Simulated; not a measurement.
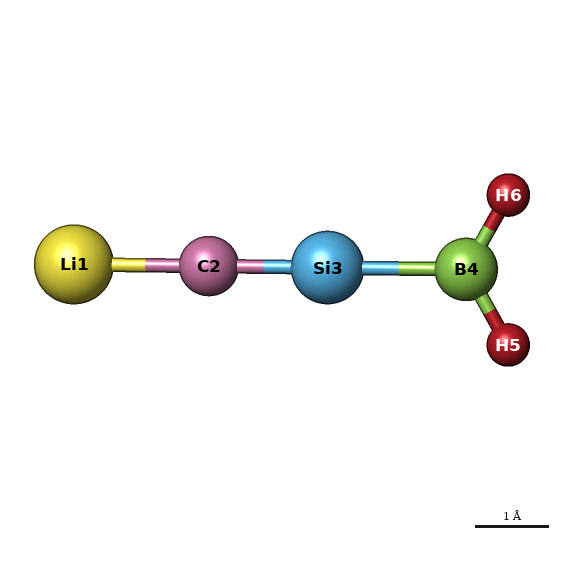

The atoms are numbered. The computed structure is the end point of a PBE0-D4/def2-TZVP optimisation. No frequency run is at hand to confirm it as a minimum.

Question: How are the neighbours of atom 4 arranged?

Answer: B4 has 3 neighbours (Si3 at 1.94, H5 at 1.19, H6 at 1.19 Å); the arrangement is trigonal planar.

Question: Describe the coordination of atom 3.

Answer: Si3 has 2 neighbours (C2 at 1.66, B4 at 1.94 Å); the arrangement is linear.

Question: How are the neighbours of atom 2 arranged?

Answer: C2 has 2 neighbours (Li1 at 1.89, Si3 at 1.66 Å); the arrangement is linear.

Run time: the PBE0-D4/def2-TZVP run behind this (6 atoms in its input) took 12 s of wall time on 2 threads of Arm Neoverse V1. The host was shared with other jobs. The program was a development build.
